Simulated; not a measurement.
SnH₅ClO: molecular dynamics (part 1 of 3)

The run: molecular dynamics of SnH₅ClO. Method and program: RKS B3LYP/def2-SVP.

It belongs to a series of runs on one base structure; here: dynamics from the highest image of the converged band. Figures and captions count atoms from 1; the log counts them from 0 in places.

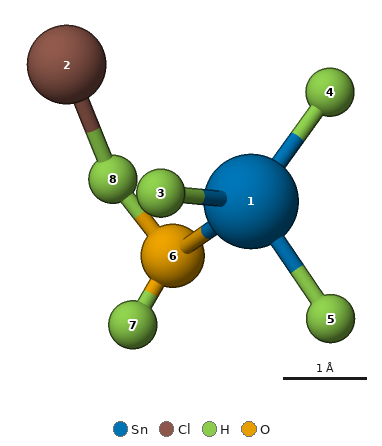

Fig. 1: The input geometry (ball-and-stick view, seen at a tilt; atoms are numbered from 1 in the order of the input). Sticks mark near contacts. Bond lengths as drawn: Cl–H 1.59 Å, H–O 0.97 to 1.18 Å, H–Sn 1.70 to 1.73 Å and O–Sn 2.13 Å.

Input
```yaml
crystal:
  periodic: [false, false, false]
  atoms:
    - { symbol: Sn, position_ang: [-0.25797, 0.034808, -0.343978] }
    - { symbol: Cl, position_ang: [-0.381209, 0.806476, 2.650261] }
    - { symbol: H, position_ang: [1.111843, -0.798886, 0.232174] }
    - { symbol: H, position_ang: [-0.234892, 1.719621, -0.558859] }
    - { symbol: H, position_ang: [-0.861836, -0.75767, -1.758323] }
    - { symbol: O, position_ang: [-1.983895, -0.383711, 0.833149] }
    - { symbol: H, position_ang: [-2.225479, -1.31757, 0.939672] }
    - { symbol: H, position_ang: [-1.510762, 0.067232, 1.817804] }
basis:
  gaussian: { orbitals: def2-SVP }
hamiltonian:
  xc: b3lyp
md:
  timestep: 0.5
  n_steps: 200
  ensemble: nve
  temperature: 300.0
  initial_velocities: maxwell_boltzmann
  seed: 4966
```

Command:
```bash
dft run input.yaml --threads 1 --pin off --max-ram 2048MiB --backend cpu --events-out ev --progress --plain --runs-dir out
```

Output
```
Engine: dft, aarch64-unknown-linux-gnu
Functional definition: B3LYP
  parameter a0 = 0.2
  parameter ax = 0.72
  parameter ac = 0.81
  exchange = (1 - a0 - ax)*slater_x + ax*b88_x + a0*exact_x
  correlation = (1 - ac)*vwn_rpa_c + ac*lyp_c
952 factors; integrals over basis functions are off by at most 3.7e-4 eV
mean field evaluation 1: about -20475.2296 eV, gradient 4.6e1 eV
mean field evaluation 2: about -20465.9507 eV, gradient 8.3e1 eV
mean field evaluation 4: about -20479.1005 eV, gradient 2.9e0 eV
mean field evaluation 8: about -20479.1203 eV, gradient 6.5e-2 eV
mean field -20479.12035723 eV, -752.5937918819 hartree, gradient 2.2e-5 eV, S^2 0.000000; 0 other end points of the search recorded, 0 dependent functions left out
the calculation of the forces begins
reference -20479.12060675 eV, -752.5938010516 hartree; 26, 26 occupied and 57, 57 virtual orbitals, 952 factors
md step     0: t =     0.00 fs  T =   300.0 K  F+E_penalty+E_count = -20479.12035723 eV  E_kin = 0.232668 eV  conserved = -20478.88768923 eV  (23 SCF iters)
these checks for a lower state are left out or cut short: starts, cluster_reference, orbital_swaps, neighbouring_geometries, increment
952 factors; integrals over basis functions are off by at most 3.7e-4 eV
mean field evaluation 16: about -20479.1161 eV, gradient 1.4e0 eV
mean field -20479.11699794 eV, -752.5936684301 hartree, gradient 7.5e-5 eV, S^2 0.000000; 0 other end points of the search recorded, 0 dependent functions left out
the calculation of the forces begins
reference -20479.11724775 eV, -752.5936776105 hartree; 26, 26 occupied and 57, 57 virtual orbitals, 952 factors
md step     1: t =     0.50 fs  T =   295.7 K  F+E_penalty+E_count = -20479.11699794 eV  E_kin = 0.229335 eV  conserved = -20478.88766314 eV  (24 SCF iters)
[... from here on the SCF iterations and repeated set-up lines of each step are left out, up to the last step ...]
md step     2: t =     1.00 fs  T =   283.9 K  F+E_penalty+E_count = -20479.10777874 eV  E_kin = 0.220208 eV  conserved = -20478.88757063 eV  (24 SCF iters)
md step     3: t =     1.50 fs  T =   266.6 K  F+E_penalty+E_count = -20479.09419683 eV  E_kin = 0.206753 eV  conserved = -20478.88744371 eV  (24 SCF iters)
md step     4: t =     2.00 fs  T =   246.2 K  F+E_penalty+E_count = -20479.07828914 eV  E_kin = 0.190970 eV  conserved = -20478.88731895 eV  (24 SCF iters)
md step     5: t =     2.50 fs  T =   225.4 K  F+E_penalty+E_count = -20479.06205493 eV  E_kin = 0.174829 eV  conserved = -20478.88722558 eV  (24 SCF iters)
md step     6: t =     3.00 fs  T =   206.1 K  F+E_penalty+E_count = -20479.04699152 eV  E_kin = 0.159814 eV  conserved = -20478.88717789 eV  (24 SCF iters)
md step     7: t =     3.50 fs  T =   189.1 K  F+E_penalty+E_count = -20479.03385957 eV  E_kin = 0.146685 eV  conserved = -20478.88717456 eV  (24 SCF iters)
md step     8: t =     4.00 fs  T =   174.7 K  F+E_penalty+E_count = -20479.02271139 eV  E_kin = 0.135513 eV  conserved = -20478.88719820 eV  (24 SCF iters)
md step     9: t =     4.50 fs  T =   162.4 K  F+E_penalty+E_count = -20479.01316351 eV  E_kin = 0.125941 eV  conserved = -20478.88722292 eV  (24 SCF iters)
md step    10: t =     5.00 fs  T =   151.6 K  F+E_penalty+E_count = -20479.00481028 eV  E_kin = 0.117586 eV  conserved = -20478.88722385 eV  (24 SCF iters)
md step    11: t =     5.50 fs  T =   142.4 K  F+E_penalty+E_count = -20478.99761064 eV  E_kin = 0.110420 eV  conserved = -20478.88719102 eV  (26 SCF iters)
md step    12: t =     6.00 fs  T =   135.3 K  F+E_penalty+E_count = -20478.99203752 eV  E_kin = 0.104899 eV  conserved = -20478.88713883 eV  (26 SCF iters)
md step    13: t =     6.50 fs  T =   131.2 K  F+E_penalty+E_count = -20478.98885340 eV  E_kin = 0.101752 eV  conserved = -20478.88710190 eV  (26 SCF iters)
md step    14: t =     7.00 fs  T =   130.8 K  F+E_penalty+E_count = -20478.98858216 eV  E_kin = 0.101466 eV  conserved = -20478.88711590 eV  (26 SCF iters)
md step    15: t =     7.50 fs  T =   133.8 K  F+E_penalty+E_count = -20478.99097752 eV  E_kin = 0.103786 eV  conserved = -20478.88719182 eV  (26 SCF iters)
md step    16: t =     8.00 fs  T =   138.7 K  F+E_penalty+E_count = -20478.99485539 eV  E_kin = 0.107548 eV  conserved = -20478.88730781 eV  (26 SCF iters)
md step    17: t =     8.50 fs  T =   143.1 K  F+E_penalty+E_count = -20478.99843011 eV  E_kin = 0.111010 eV  conserved = -20478.88742058 eV  (26 SCF iters)
md step    18: t =     9.00 fs  T =   145.0 K  F+E_penalty+E_count = -20478.99997001 eV  E_kin = 0.112479 eV  conserved = -20478.88749064 eV  (25 SCF iters)
md step    19: t =     9.50 fs  T =   143.0 K  F+E_penalty+E_count = -20478.99840307 eV  E_kin = 0.110902 eV  conserved = -20478.88750074 eV  (24 SCF iters)
md step    20: t =    10.00 fs  T =   136.9 K  F+E_penalty+E_count = -20478.99359534 eV  E_kin = 0.106138 eV  conserved = -20478.88745745 eV  (24 SCF iters)
md step    21: t =    10.50 fs  T =   127.5 K  F+E_penalty+E_count = -20478.98625889 eV  E_kin = 0.098877 eV  conserved = -20478.88738221 eV  (24 SCF iters)
md step    22: t =    11.00 fs  T =   116.5 K  F+E_penalty+E_count = -20478.97761898 eV  E_kin = 0.090319 eV  conserved = -20478.88729996 eV  (24 SCF iters)
md step    23: t =    11.50 fs  T =   105.5 K  F+E_penalty+E_count = -20478.96901785 eV  E_kin = 0.081787 eV  conserved = -20478.88723062 eV  (24 SCF iters)
md step    24: t =    12.00 fs  T =    95.9 K  F+E_penalty+E_count = -20478.96159158 eV  E_kin = 0.074406 eV  conserved = -20478.88718528 eV  (26 SCF iters)
md step    25: t =    12.50 fs  T =    88.9 K  F+E_penalty+E_count = -20478.95609148 eV  E_kin = 0.068927 eV  conserved = -20478.88716465 eV  (24 SCF iters)
md step    26: t =    13.00 fs  T =    84.7 K  F+E_penalty+E_count = -20478.95287533 eV  E_kin = 0.065715 eV  conserved = -20478.88715986 eV  (24 SCF iters)
md step    27: t =    13.50 fs  T =    83.7 K  F+E_penalty+E_count = -20478.95205078 eV  E_kin = 0.064894 eV  conserved = -20478.88715678 eV  (24 SCF iters)
md step    28: t =    14.00 fs  T =    85.8 K  F+E_penalty+E_count = -20478.95369823 eV  E_kin = 0.066554 eV  conserved = -20478.88714409 eV  (24 SCF iters)
md step    29: t =    14.50 fs  T =    91.4 K  F+E_penalty+E_count = -20478.95803842 eV  E_kin = 0.070915 eV  conserved = -20478.88712379 eV  (24 SCF iters)
md step    30: t =    15.00 fs  T =   100.9 K  F+E_penalty+E_count = -20478.96538858 eV  E_kin = 0.078273 eV  conserved = -20478.88711575 eV  (24 SCF iters)
md step    31: t =    15.50 fs  T =   114.4 K  F+E_penalty+E_count = -20478.97584760 eV  E_kin = 0.088699 eV  conserved = -20478.88714898 eV  (23 SCF iters)
md step    32: t =    16.00 fs  T =   131.0 K  F+E_penalty+E_count = -20478.98885670 eV  E_kin = 0.101617 eV  conserved = -20478.88723987 eV  (23 SCF iters)
md step    33: t =    16.50 fs  T =   149.0 K  F+E_penalty+E_count = -20479.00295997 eV  E_kin = 0.115586 eV  conserved = -20478.88737446 eV  (23 SCF iters)
md step    34: t =    17.00 fs  T =   165.7 K  F+E_penalty+E_count = -20479.01603036 eV  E_kin = 0.128521 eV  conserved = -20478.88750960 eV  (23 SCF iters)
md step    35: t =    17.50 fs  T =   178.4 K  F+E_penalty+E_count = -20479.02593079 eV  E_kin = 0.138335 eV  conserved = -20478.88759625 eV  (23 SCF iters)
md step    36: t =    18.00 fs  T =   185.2 K  F+E_penalty+E_count = -20479.03127025 eV  E_kin = 0.143665 eV  conserved = -20478.88760515 eV  (23 SCF iters)
md step    37: t =    18.50 fs  T =   186.1 K  F+E_penalty+E_count = -20479.03186479 eV  E_kin = 0.144326 eV  conserved = -20478.88753851 eV  (23 SCF iters)
md step    38: t =    19.00 fs  T =   182.2 K  F+E_penalty+E_count = -20479.02871783 eV  E_kin = 0.141294 eV  conserved = -20478.88742389 eV  (23 SCF iters)
md step    39: t =    19.50 fs  T =   175.7 K  F+E_penalty+E_count = -20479.02359870 eV  E_kin = 0.136299 eV  conserved = -20478.88729977 eV  (24 SCF iters)
md step    40: t =    20.00 fs  T =   169.2 K  F+E_penalty+E_count = -20479.01844083 eV  E_kin = 0.131240 eV  conserved = -20478.88720083 eV  (25 SCF iters)
md step    41: t =    20.50 fs  T =   164.6 K  F+E_penalty+E_count = -20479.01478728 eV  E_kin = 0.127638 eV  conserved = -20478.88714964 eV  (24 SCF iters)
md step    42: t =    21.00 fs  T =   162.8 K  F+E_penalty+E_count = -20479.01343417 eV  E_kin = 0.126283 eV  conserved = -20478.88715134 eV  (24 SCF iters)
md step    43: t =    21.50 fs  T =   164.0 K  F+E_penalty+E_count = -20479.01434781 eV  E_kin = 0.127154 eV  conserved = -20478.88719339 eV  (24 SCF iters)
md step    44: t =    22.00 fs  T =   167.1 K  F+E_penalty+E_count = -20479.01685859 eV  E_kin = 0.129608 eV  conserved = -20478.88725109 eV  (26 SCF iters)
md step    45: t =    22.50 fs  T =   171.2 K  F+E_penalty+E_count = -20479.02005736 eV  E_kin = 0.132763 eV  conserved = -20478.88729481 eV  (26 SCF iters)
md step    46: t =    23.00 fs  T =   175.3 K  F+E_penalty+E_count = -20479.02325092 eV  E_kin = 0.135946 eV  conserved = -20478.88730530 eV  (26 SCF iters)
md step    47: t =    23.50 fs  T =   179.2 K  F+E_penalty+E_count = -20479.02625953 eV  E_kin = 0.138975 eV  conserved = -20478.88728494 eV  (26 SCF iters)
md step    48: t =    24.00 fs  T =   183.2 K  F+E_penalty+E_count = -20479.02937753 eV  E_kin = 0.142118 eV  conserved = -20478.88725917 eV  (26 SCF iters)
md step    49: t =    24.50 fs  T =   187.9 K  F+E_penalty+E_count = -20479.03298482 eV  E_kin = 0.145723 eV  conserved = -20478.88726228 eV  (26 SCF iters)
md step    50: t =    25.00 fs  T =   193.1 K  F+E_penalty+E_count = -20479.03703986 eV  E_kin = 0.149728 eV  conserved = -20478.88731161 eV  (26 SCF iters)
md step    51: t =    25.50 fs  T =   197.8 K  F+E_penalty+E_count = -20479.04082045 eV  E_kin = 0.153427 eV  conserved = -20478.88739334 eV  (26 SCF iters)
md step    52: t =    26.00 fs  T =   200.7 K  F+E_penalty+E_count = -20479.04312354 eV  E_kin = 0.155651 eV  conserved = -20478.88747253 eV  (26 SCF iters)
md step    53: t =    26.50 fs  T =   200.2 K  F+E_penalty+E_count = -20479.04279505 eV  E_kin = 0.155280 eV  conserved = -20478.88751513 eV  (26 SCF iters)
md step    54: t =    27.00 fs  T =   195.6 K  F+E_penalty+E_count = -20479.03924298 eV  E_kin = 0.151734 eV  conserved = -20478.88750859 eV  (26 SCF iters)
md step    55: t =    27.50 fs  T =   187.2 K  F+E_penalty+E_count = -20479.03263620 eV  E_kin = 0.145173 eV  conserved = -20478.88746365 eV  (26 SCF iters)
md step    56: t =    28.00 fs  T =   175.8 K  F+E_penalty+E_count = -20479.02374784 eV  E_kin = 0.136345 eV  conserved = -20478.88740296 eV  (26 SCF iters)
md step    57: t =    28.50 fs  T =   162.8 K  F+E_penalty+E_count = -20479.01360584 eV  E_kin = 0.126259 eV  conserved = -20478.88734730 eV  (26 SCF iters)
md step    58: t =    29.00 fs  T =   149.4 K  F+E_penalty+E_count = -20479.00315745 eV  E_kin = 0.115849 eV  conserved = -20478.88730824 eV  (26 SCF iters)
md step    59: t =    29.50 fs  T =   136.4 K  F+E_penalty+E_count = -20478.99307114 eV  E_kin = 0.105784 eV  conserved = -20478.88728730 eV  (25 SCF iters)
md step    60: t =    30.00 fs  T =   124.3 K  F+E_penalty+E_count = -20478.98370123 eV  E_kin = 0.096423 eV  conserved = -20478.88727848 eV  (25 SCF iters)
md step    61: t =    30.50 fs  T =   113.4 K  F+E_penalty+E_count = -20478.97518477 eV  E_kin = 0.087914 eV  conserved = -20478.88727059 eV  (25 SCF iters)
md step    62: t =    31.00 fs  T =   103.6 K  F+E_penalty+E_count = -20478.96762744 eV  E_kin = 0.080376 eV  conserved = -20478.88725096 eV  (26 SCF iters)
md step    63: t =    31.50 fs  T =    95.5 K  F+E_penalty+E_count = -20478.96131535 eV  E_kin = 0.074104 eV  conserved = -20478.88721102 eV  (26 SCF iters)
md step    64: t =    32.00 fs  T =    89.9 K  F+E_penalty+E_count = -20478.95685126 eV  E_kin = 0.069696 eV  conserved = -20478.88715498 eV  (26 SCF iters)
md step    65: t =    32.50 fs  T =    87.6 K  F+E_penalty+E_count = -20478.95508157 eV  E_kin = 0.067976 eV  conserved = -20478.88710526 eV  (26 SCF iters)
md step    66: t =    33.00 fs  T =    89.8 K  F+E_penalty+E_count = -20478.95674106 eV  E_kin = 0.069645 eV  conserved = -20478.88709599 eV  (25 SCF iters)
md step    67: t =    33.50 fs  T =    96.4 K  F+E_penalty+E_count = -20478.96192742 eV  E_kin = 0.074775 eV  conserved = -20478.88715251 eV  (26 SCF iters)
md step    68: t =    34.00 fs  T =   106.3 K  F+E_penalty+E_count = -20478.96971998 eV  E_kin = 0.082451 eV  conserved = -20478.88726939 eV  (26 SCF iters)
md step    69: t =    34.50 fs  T =   117.2 K  F+E_penalty+E_count = -20478.97826615 eV  E_kin = 0.090859 eV  conserved = -20478.88740723 eV  (26 SCF iters)
md step    70: t =    35.00 fs  T =   126.2 K  F+E_penalty+E_count = -20478.98538532 eV  E_kin = 0.097873 eV  conserved = -20478.88751234 eV  (26 SCF iters)
md step    71: t =    35.50 fs  T =   131.3 K  F+E_penalty+E_count = -20478.98939118 eV  E_kin = 0.101845 eV  conserved = -20478.88754604 eV  (26 SCF iters)
md step    72: t =    36.00 fs  T =   131.8 K  F+E_penalty+E_count = -20478.98969645 eV  E_kin = 0.102195 eV  conserved = -20478.88750161 eV  (26 SCF iters)
md step    73: t =    36.50 fs  T =   128.3 K  F+E_penalty+E_count = -20478.98693416 eV  E_kin = 0.099532 eV  conserved = -20478.88740206 eV  (26 SCF iters)
md step    74: t =    37.00 fs  T =   122.9 K  F+E_penalty+E_count = -20478.98261618 eV  E_kin = 0.095331 eV  conserved = -20478.88728522 eV  (26 SCF iters)
md step    75: t =    37.50 fs  T =   117.8 K  F+E_penalty+E_count = -20478.97854526 eV  E_kin = 0.091357 eV  conserved = -20478.88718795 eV  (26 SCF iters)
md step    76: t =    38.00 fs  T =   114.9 K  F+E_penalty+E_count = -20478.97623022 eV  E_kin = 0.089094 eV  conserved = -20478.88713578 eV  (27 SCF iters)
md step    77: t =    38.50 fs  T =   115.2 K  F+E_penalty+E_count = -20478.97648443 eV  E_kin = 0.089349 eV  conserved = -20478.88713593 eV  (26 SCF iters)
md step    78: t =    39.00 fs  T =   118.8 K  F+E_penalty+E_count = -20478.97930541 eV  E_kin = 0.092128 eV  conserved = -20478.88717706 eV  (26 SCF iters)
md step    79: t =    39.50 fs  T =   124.8 K  F+E_penalty+E_count = -20478.98404698 eV  E_kin = 0.096813 eV  conserved = -20478.88723416 eV  (26 SCF iters)
md step    80: t =    40.00 fs  T =   132.2 K  F+E_penalty+E_count = -20478.98981748 eV  E_kin = 0.102541 eV  conserved = -20478.88727635 eV  (25 SCF iters)
md step    81: t =    40.50 fs  T =   140.1 K  F+E_penalty+E_count = -20478.99596097 eV  E_kin = 0.108681 eV  conserved = -20478.88728012 eV  (26 SCF iters)
md step    82: t =    41.00 fs  T =   148.5 K  F+E_penalty+E_count = -20479.00240811 eV  E_kin = 0.115164 eV  conserved = -20478.88724423 eV  (26 SCF iters)
md step    83: t =    41.50 fs  T =   157.9 K  F+E_penalty+E_count = -20479.00968984 eV  E_kin = 0.122496 eV  conserved = -20478.88719342 eV  (26 SCF iters)
md step    84: t =    42.00 fs  T =   169.4 K  F+E_penalty+E_count = -20479.01855960 eV  E_kin = 0.131394 eV  conserved = -20478.88716572 eV  (26 SCF iters)
md step    85: t =    42.50 fs  T =   183.4 K  F+E_penalty+E_count = -20479.02941670 eV  E_kin = 0.142227 eV  conserved = -20478.88718964 eV  (26 SCF iters)
md step    86: t =    43.00 fs  T =   199.4 K  F+E_penalty+E_count = -20479.04188555 eV  E_kin = 0.154622 eV  conserved = -20478.88726381 eV  (26 SCF iters)
md step    87: t =    43.50 fs  T =   215.9 K  F+E_penalty+E_count = -20479.05483089 eV  E_kin = 0.167470 eV  conserved = -20478.88736117 eV  (25 SCF iters)
md step    88: t =    44.00 fs  T =   231.2 K  F+E_penalty+E_count = -20479.06677079 eV  E_kin = 0.179324 eV  conserved = -20478.88744716 eV  (25 SCF iters)
md step    89: t =    44.50 fs  T =   243.6 K  F+E_penalty+E_count = -20479.07640243 eV  E_kin = 0.188902 eV  conserved = -20478.88750036 eV  (26 SCF iters)
md step    90: t =    45.00 fs  T =   252.0 K  F+E_penalty+E_count = -20479.08293925 eV  E_kin = 0.195421 eV  conserved = -20478.88751868 eV  (25 SCF iters)
md step    91: t =    45.50 fs  T =   256.1 K  F+E_penalty+E_count = -20479.08615507 eV  E_kin = 0.198643 eV  conserved = -20478.88751206 eV  (25 SCF iters)
md step    92: t =    46.00 fs  T =   256.2 K  F+E_penalty+E_count = -20479.08622594 eV  E_kin = 0.198732 eV  conserved = -20478.88749360 eV  (25 SCF iters)
md step    93: t =    46.50 fs  T =   252.8 K  F+E_penalty+E_count = -20479.08351760 eV  E_kin = 0.196045 eV  conserved = -20478.88747223 eV  (25 SCF iters)
md step    94: t =    47.00 fs  T =   246.2 K  F+E_penalty+E_count = -20479.07843056 eV  E_kin = 0.190980 eV  conserved = -20478.88745088 eV  (25 SCF iters)
md step    95: t =    47.50 fs  T =   237.1 K  F+E_penalty+E_count = -20479.07134369 eV  E_kin = 0.183917 eV  conserved = -20478.88742699 eV  (25 SCF iters)
md step    96: t =    48.00 fs  T =   226.0 K  F+E_penalty+E_count = -20479.06265508 eV  E_kin = 0.175261 eV  conserved = -20478.88739383 eV  (25 SCF iters)
md step    97: t =    48.50 fs  T =   213.5 K  F+E_penalty+E_count = -20479.05289602 eV  E_kin = 0.165553 eV  conserved = -20478.88734301 eV  (26 SCF iters)
md step    98: t =    49.00 fs  T =   200.6 K  F+E_penalty+E_count = -20479.04286776 eV  E_kin = 0.155597 eV  conserved = -20478.88727046 eV  (26 SCF iters)
md step    99: t =    49.50 fs  T =   188.9 K  F+E_penalty+E_count = -20479.03370740 eV  E_kin = 0.146524 eV  conserved = -20478.88718325 eV  (26 SCF iters)
md step   100: t =    50.00 fs  T =   180.1 K  F+E_penalty+E_count = -20479.02677095 eV  E_kin = 0.139667 eV  conserved = -20478.88710442 eV  (25 SCF iters)
md step   101: t =    50.50 fs  T =   175.6 K  F+E_penalty+E_count = -20479.02327252 eV  E_kin = 0.136206 eV  conserved = -20478.88706694 eV  (25 SCF iters)
md step   102: t =    51.00 fs  T =   176.2 K  F+E_penalty+E_count = -20479.02377479 eV  E_kin = 0.136678 eV  conserved = -20478.88709701 eV  (25 SCF iters)
md step   103: t =    51.50 fs  T =   181.3 K  F+E_penalty+E_count = -20479.02778995 eV  E_kin = 0.140594 eV  conserved = -20478.88719571 eV  (25 SCF iters)
md step   104: t =    52.00 fs  T =   188.8 K  F+E_penalty+E_count = -20479.03376735 eV  E_kin = 0.146434 eV  conserved = -20478.88733356 eV  (25 SCF iters)
md step   105: t =    52.50 fs  T =   196.1 K  F+E_penalty+E_count = -20479.03954223 eV  E_kin = 0.152077 eV  conserved = -20478.88746518 eV  (25 SCF iters)
md step   106: t =    53.00 fs  T =   200.5 K  F+E_penalty+E_count = -20479.04303144 eV  E_kin = 0.155479 eV  conserved = -20478.88755279 eV  (26 SCF iters)
md step   107: t =    53.50 fs  T =   200.2 K  F+E_penalty+E_count = -20479.04283014 eV  E_kin = 0.155250 eV  conserved = -20478.88758048 eV  (26 SCF iters)
```

Run time: the B3LYP/def2-SVP dynamics run behind this (8 atoms in its input) took 12 min on one thread of Arm Neoverse V1, with a peak memory of 0.17 GiB. The host was shared, and the program was a development build.
